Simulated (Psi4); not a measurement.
**One shape, several levels: CH5N (methylamine)**

Aim: a comparison of 4 runs (HF/STO-3G, HF/3-21G, PBE0/def2-TZVP, CCSD(T)/def2-SVP) of CH5N (methylamine). 

The results are computed with Psi4 1.11.

4 further runs of the same task are left out: 1 that didn't finish, 3 set aside as unsound or not needed.

**1. The structure to begin with**

CH5N: 7 atoms, total charge 0, spin state singlet. As SMILES, `CN`. Geometry: relaxed at PBE0-D4/def2-TZVP.

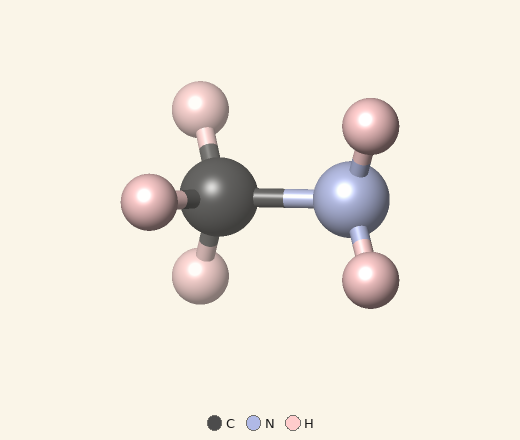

The structure, seen from a chosen angle (carbon dark grey, nitrogen light blue, hydrogen pink).

**2. Energy and forces at HF/STO-3G (run 1)**

input.json

```json
{
 "schema_name": "qcschema_input",
 "schema_version": 1,
 "molecule": {
  "schema_name": "qcschema_molecule",
  "schema_version": 2,
  "symbols": ["C", "N", "H", "H", "H", "H", "H"],
  "geometry": [-0.89535224, -0.2615381, -0.5319579, 1.51480446, 0.73869394, 0.3221983, -1.8602464, -1.52387515, 0.80785792, -0.61831839, -1.30523383, -2.29129293, -2.17412991, 1.30258822, -0.95525656, 2.73632343, -0.68143524, 0.70581271, 1.29691904, 1.73061118, 1.94244948],
  "molecular_charge": 0,
  "molecular_multiplicity": 1,
  "fix_symmetry": "c1"
 },
 "driver": "gradient",
 "model": {
  "method": "scf",
  "basis": "STO-3G"
 },
 "keywords": {
  "reference": "rhf",
  "puream": true,
  "e_convergence": 1e-09,
  "d_convergence": 1e-08,
  "scf_type": "pk",
  "scf_properties": ["DIPOLE", "MULLIKEN_CHARGES", "LOWDIN_CHARGES"]
 }
}
```

Started as:

```sh
$ psi4 --qcschema input.json -n 1 --memory 1600MB
```

stdout:

```text
[...]
  Running in c1 symmetry.
[...]
  Nuclear repulsion =   42.140878610050962
[...]
  Multiplicity = 1
[...]
  Nalpha       = 9
  Nbeta        = 9
[...]
    Number of basis functions: 15
[...]
   @RHF iter   1:   -94.00895850771946   -1.80972e+00   1.16681e-02 DIIS/ADIIS
[...]
   @RHF iter   9:   -94.03085009338409   -8.10019e-13   4.87426e-09 DIIS
[...]
    Orbital Energies [Eh]
    ---------------------
    Doubly Occupied:
       1A    -15.308729     2A    -11.068561     3A     -1.122049
       4A     -0.857528     5A     -0.617401     6A     -0.563388
       7A     -0.514036     8A     -0.478841     9A     -0.320302
[...]
  @RHF Final Energy:   -94.03085009338409
   => Energetics <=
    Nuclear Repulsion Energy =             42.1408786100509616
    One-Electron Energy =                -210.6417893734110294
    Two-Electron Energy =                  74.4700606699759931
    Total Energy =                        -94.0308500933840890
[...]
 Multipole Moments:
 ------------------------------------------------------------------------------------
     Multipole            Electronic (a.u.)      Nuclear  (a.u.)        Total (a.u.)
 ------------------------------------------------------------------------------------
 L = 1.  Multiply by 2.5417464519 to convert [e a0] to [Debye]
 Dipole X            :          0.9087814           -1.0956830           -0.1869016
 Dipole Y            :          0.4426489           -0.7749266           -0.3322777
 Dipole Z            :          0.1944779            0.2360721            0.4305500
 Magnitude           :                                                    0.5750774
[...]
  Mulliken Charges: (a.u.)
   Center  Symbol    Alpha    Beta     Spin     Total
       1     C     3.04311  3.04311  0.00000 -0.08621
       2     N     3.70144  3.70144  0.00000 -0.40288
       3     H     0.47789  0.47789  0.00000  0.04421
       4     H     0.46731  0.46731  0.00000  0.06537
       5     H     0.46731  0.46731  0.00000  0.06539
       6     H     0.42146  0.42146  0.00000  0.15707
       7     H     0.42148  0.42148  0.00000  0.15705
   Total alpha =  9.00000, Total beta =  9.00000, Total charge = -0.00000
  Lowdin Charges: (a.u.)
[...]
  -Total Gradient:
     Atom            X                  Y                   Z
    ------   -----------------  -----------------  -----------------
       1        0.023619366140     0.009787890423     0.008561730285
       2       -0.012560481799    -0.016099415539     0.016567393611
       3       -0.003609291703    -0.003006576138     0.001627655315
       4       -0.000607526663    -0.000278090220    -0.002892565453
       5       -0.001605805552     0.001422827270    -0.002014651725
       6       -0.009648230136     0.015864256160    -0.004915502282
       7        0.004411969711    -0.007690891956    -0.016934059750
[...]
```

The result, in JSON:

```text
{
 "driver": "gradient",
 "model": {
  "method": "scf",
  "basis": "STO-3G"
 },
 "success": true,
 "return_result": [0.023619366140471623, 0.009787890422668276, 0.0085617302849514, -0.012560481798759668, -0.016099415538786604, 0.01656739361128101, -0.003609291702502432, -0.003006576138478767, 0.0016276553146188366, -0.0006075266629576095, -0.00027809022013688955, -0.0028925654534541767, -0.0016058055517503556, 0.0014228272698983968, -0.002014651725396624, -0.009648230136000552, 0.015864256160372736, -0.004915502282141687, 0.004411969711392821, -0.007690891955636853, -0.016934059749875996],
 "properties": {
  "calcinfo_nbasis": 15,
  "calcinfo_nmo": 15,
  "calcinfo_nalpha": 9,
  "calcinfo_nbeta": 9,
  "calcinfo_natom": 7,
  "nuclear_repulsion_energy": 42.14087861005096,
  "return_energy": -94.03085009338409,
  "return_gradient": [0.023619366140471623, 0.009787890422668276, 0.0085617302849514, -0.012560481798759668, -0.016099415538786604, 0.01656739361128101, -0.003609291702502432, -0.003006576138478767, 0.0016276553146188366, -0.0006075266629576095, -0.00027809022013688955, -0.0028925654534541767, -0.0016058055517503556, 0.0014228272698983968, -0.002014651725396624, -0.009648230136000552, 0.015864256160372736, -0.004915502282141687, 0.004411969711392821, -0.007690891955636853, -0.016934059749875996],
  "scf_one_electron_energy": -210.64178937341103,
  "scf_two_electron_energy": 74.470060669976,
  "scf_dipole_moment": [-0.18690157392782547, -0.3322776853062353, 0.43055002878967985],
  "scf_total_energy": -94.03085009338409,
  "scf_total_gradient": [0.023619366140471623, 0.009787890422668276, 0.0085617302849514, -0.012560481798759668, -0.016099415538786604, 0.01656739361128101, -0.003609291702502432, -0.003006576138478767, 0.0016276553146188366, -0.0006075266629576095, -0.00027809022013688955, -0.0028925654534541767, -0.0016058055517503556, 0.0014228272698983968, -0.002014651725396624, -0.009648230136000552, 0.015864256160372736, -0.004915502282141687, 0.004411969711392821, -0.007690891955636853, -0.016934059749875996],
  "scf_iterations": 9
 }
}
```

Wall time 1.6 s (1 thread of INTEL XEON PLATINUM 8581C at 2.10GHz (Emerald Rapids), shared host); peak memory 0.18 GiB.

**3. Energy and forces at HF/3-21G (run 2)**

input.in

```
memory 1600 MB

molecule {
  C
  N 1 r2
  H 1 r3 2 a3
  H 1 r4 3 a4 2 d4
  H 1 r5 4 a5 3 d5
  H 2 r6 1 a6 5 d6
  H 2 r7 6 a7 1 d7

  r2 = 1.452965
  r3 = 1.099826
  a3 = 115.35561
  r4 = 1.092377
  a4 = 107.73623
  d4 = 122.46097
  r5 = 1.092331
  a5 = 106.94629
  d5 = -115.59514
  r6 = 1.011827
  a6 = 110.64771
  d6 = -179.34126
  r7 = 1.011904
  a7 = 106.74206
  d7 = 120.44871
  symmetry c1
}

set globals {
  puream        true
  e_convergence 1e-09
  d_convergence 1e-08
  scf_type      pk
}

e, wfn = gradient('hf/3-21G', return_wfn=True)
oeprop(wfn, 'MULLIKEN_CHARGES', 'LOWDIN_CHARGES', 'QUADRUPOLE', title='HF')
print_variables()
```

Started as:

```sh
$ psi4 input.in input.out -n 1
```

input.out, shortened:

```text
[...]
  Running in c1 symmetry.
[...]
  Nuclear repulsion =   42.140878594563354
[...]
  Multiplicity = 1
[...]
  Nalpha       = 9
  Nbeta        = 9
[...]
    Number of basis functions: 28
[...]
   @RHF iter   1:   -94.62853630882981   -5.42554e-01   1.09205e-02 DIIS/ADIIS
[...]
   @RHF iter  10:   -94.68014219106388   -1.13687e-12   3.51062e-09 DIIS
[...]
  @RHF Final Energy:   -94.68014219106388
   => Energetics <=
    Nuclear Repulsion Energy =             42.1408785945633539
    One-Electron Energy =                -210.8741059723341777
    Two-Electron Energy =                  74.0530851867069373
    Total Energy =                        -94.6801421910638794
[...]
  -Total Gradient:
     Atom            X                  Y                   Z
    ------   -----------------  -----------------  -----------------
       1        0.000046670600     0.005935291721     0.025120579627
       2       -0.000061420712    -0.016814392305    -0.015480666119
       3       -0.000011798104     0.005209444065    -0.003027974514
       4       -0.005029345451    -0.003470041447    -0.002284675478
       5        0.005002897814    -0.003471288400    -0.002273825065
       6        0.000022181888     0.006288373033    -0.001033902332
       7        0.000030813965     0.006322613334    -0.001019536119
[...]
 Multipole Moments:
 ------------------------------------------------------------------------------------
     Multipole            Electronic (a.u.)      Nuclear  (a.u.)        Total (a.u.)
 ------------------------------------------------------------------------------------
 L = 1.  Multiply by 2.5417464519 to convert [e a0] to [Debye]
 Dipole X            :          0.0000738           -0.0001713           -0.0000975
 Dipole Y            :         -0.0619873            0.6973995            0.6354121
 Dipole Z            :          0.9681300           -1.1706393           -0.2025092
 Magnitude           :                                                    0.6669022
 L = 2.  Multiply by 1.3450342976 to convert [e a0^2] to [Debye ang]
 Quadrupole XX       :        -19.5585704           10.2127032           -9.3458673
 Quadrupole XY       :         -0.0002833            0.0003893            0.0001059
[...]
  Mulliken Charges: (a.u.)
   Center  Symbol    Alpha    Beta     Spin     Total
[...]
```

Wall time 1.5 s (1 thread of INTEL XEON PLATINUM 8581C at 2.10GHz (Emerald Rapids), shared host); peak memory 0.18 GiB.

Run 3 isn't shown in full; the table further down has it.

**4. The energy at CCSD(T)/def2-SVP (run 4)**

run.py

```python
import psi4

psi4.set_memory(1600000000)
psi4.set_num_threads(1)
psi4.core.set_output_file('run.log', False)

mol = psi4.geometry("""
0 1
C     -0.89535224    -0.26153810    -0.53195790
N      1.51480446     0.73869394     0.32219830
H     -1.86024640    -1.52387515     0.80785792
H     -0.61831839    -1.30523383    -2.29129293
H     -2.17412991     1.30258822    -0.95525656
H      2.73632343    -0.68143524     0.70581271
H      1.29691904     1.73061118     1.94244948
units bohr
symmetry c1
no_reorient
no_com
""")

psi4.set_options(dict(basis='def2-SVP', puream=True, e_convergence=1e-09, d_convergence=1e-08, scf_type='pk', num_frozen_docc=2))

e = psi4.energy("ccsd(t)", molecule=mol)
print('E =', round(e, 9))
for k, v in sorted(psi4.core.scalar_variables().items()):
    print(f'{k:45s} {v:18.10f}')
```

Started as:

```sh
$ python run.py
```

run.log:

```text
[...]
  Running in c1 symmetry.
[...]
  Nuclear repulsion =   42.140878610050962
[...]
  Multiplicity = 1
[...]
  Nalpha       = 9
  Nbeta        = 9
[...]
    Number of basis functions: 53
[...]
   @RHF iter   1:   -95.06443356370913   -4.62089e-01   7.11131e-03 ADIIS/DIIS
[...]
   @RHF iter  11:   -95.14543273077079   -1.36424e-12   2.64668e-09 DIIS
[...]
    Orbital Energies [Eh]
    ---------------------
    Doubly Occupied:
       1A    -15.532541     2A    -11.245498     3A     -1.153834
       4A     -0.882647     5A     -0.659408     6A     -0.602208
       7A     -0.557129     8A     -0.513676     9A     -0.385085
[...]
  @RHF Final Energy:   -95.14543273077079
   => Energetics <=
    Nuclear Repulsion Energy =             42.1408786100509616
    One-Electron Energy =                -211.5085704946891383
    Two-Electron Energy =                  74.2222591538673981
    Total Energy =                        -95.1454327307707928
[...]
 Multipole Moments:
 ------------------------------------------------------------------------------------
     Multipole            Electronic (a.u.)      Nuclear  (a.u.)        Total (a.u.)
 ------------------------------------------------------------------------------------
 L = 1.  Multiply by 2.5417464519 to convert [e a0] to [Debye]
 Dipole X            :         -4.7925192            4.6120655           -0.1804537
 Dipole Y            :         -3.4499861            3.1242842           -0.3257019
 Dipole Z            :          1.1520581           -0.7267887            0.4252694
 Magnitude           :                                                    0.5652427
[...]
      * MP2 total energy                      =  -95.470016665373535
[...]
      * CCSD total energy                     =  -95.500181484921541
[...]
      * CCSD(T) total energy                  =  -95.508524190090540
```

The script printed:

```text
E = -95.50852419
(T) CORRECTION ENERGY                              -0.0083427052
CC D1 DIAGNOSTIC                                    0.0126696814
CC D2 DIAGNOSTIC                                    0.1340232324
CC NEW D1 DIAGNOSTIC                                0.0126696814
CC T1 DIAGNOSTIC                                    0.0064881363
CCSD CORRELATION ENERGY                            -0.3547487542
CCSD DOUBLES ENERGY                                -0.3547487542
CCSD ITERATIONS                                    15.0000000000
CCSD OPPOSITE-SPIN CORRELATION ENERGY              -0.2880683487
CCSD SAME-SPIN CORRELATION ENERGY                  -0.0666804055
CCSD SINGLES ENERGY                                 0.0000000000
CCSD TOTAL ENERGY                                 -95.5001814849
CCSD(T) CORRELATION ENERGY                         -0.3630914593
CCSD(T) TOTAL ENERGY                              -95.5085241901
CURRENT CORRELATION ENERGY                         -0.3630914593
CURRENT ENERGY                                    -95.5085241901
CURRENT REFERENCE ENERGY                          -95.1454327308
DD SOLVATION ENERGY                                 0.0000000000
HF KINETIC ENERGY                                  94.6558640121
HF POTENTIAL ENERGY                              -189.8012967429
HF TOTAL ENERGY                                   -95.1454327308
HF VIRIAL RATIO                                     2.0051720907
MP2 CORRELATION ENERGY                             -0.3245839346
MP2 DOUBLES ENERGY                                 -0.3245839346
MP2 OPPOSITE-SPIN CORRELATION ENERGY               -0.2524069677
MP2 SAME-SPIN CORRELATION ENERGY                   -0.0721769669
MP2 SINGLES ENERGY                                 -0.0000000000
MP2 TOTAL ENERGY                                  -95.4700166654
NUCLEAR REPULSION ENERGY                           42.1408786101
ONE-ELECTRON ENERGY                              -211.5085704947
PCM POLARIZATION ENERGY                             0.0000000000
PE ENERGY                                           0.0000000000
SCF ITERATION ENERGY                              -95.1454327308
SCF ITERATIONS                                     11.0000000000
SCF TOTAL ENERGY                                  -95.1454327308
TWO-ELECTRON ENERGY                                74.2222591539
```

Run time: 4.8 s. Hardware: 1 thread of INTEL XEON PLATINUM 8581C at 2.10GHz (Emerald Rapids), shared host; peak memory 0.24 GiB.

**5. The series**

| run | level | integration grid | task | energy (Eh) | dipole moment (D) | HOMO energy (eV) | LUMO energy (eV) | wall time |
| --- | --- | --- | --- | --- | --- | --- | --- | --- |
| 1 | HF/STO-3G | – | gradient | -94.030850 | 1.46 | -8.72 | 17.09 | 1.6 s |
| 2 | HF/3-21G | – | gradient | -94.680142 | 1.70 | -10.12 | 7.33 | 1.5 s |
| 3 | PBE0/def2-TZVP | 99 radial × 590 angular | gradient | -95.777290 | 1.35 | -6.78 | 1.18 | 19 s |
| 4 | CCSD(T)/def2-SVP | – | energy | -95.508524 | – | -10.48 | 4.88 | 4.8 s |

**6. Summary of results**

| quantity | value |
| --- | --- |
| run 4: total energy | -95.50852 Eh |
| run 4: HOMO energy (Hartree–Fock orbitals) | -10.48 eV |
| run 4: LUMO energy (Hartree–Fock orbitals) | 4.88 eV |
| run 4: HOMO–LUMO gap (Hartree–Fock orbitals) | 15.36 eV |
| run 4: correlation energy (2 core orbitals frozen) | -363.1 mEh |
| run 4: (T) correction | -8.34 mEh |
| run 4: T1 diagnostic | 0.006 |

Over runs 1, 2, 3 the dipole moment (its size) runs from 1.35 D (PBE0/def2-TZVP) to 1.70 D (HF/3-21G). The two ends differ in method and basis. Over runs 1, 2, 3 the HOMO–LUMO gap runs from 7.97 eV (PBE0/def2-TZVP) to 25.81 eV (HF/STO-3G). In run 1 the basis is minimal, so the values are rough. All runs together took 27 s, the longest 19 s.
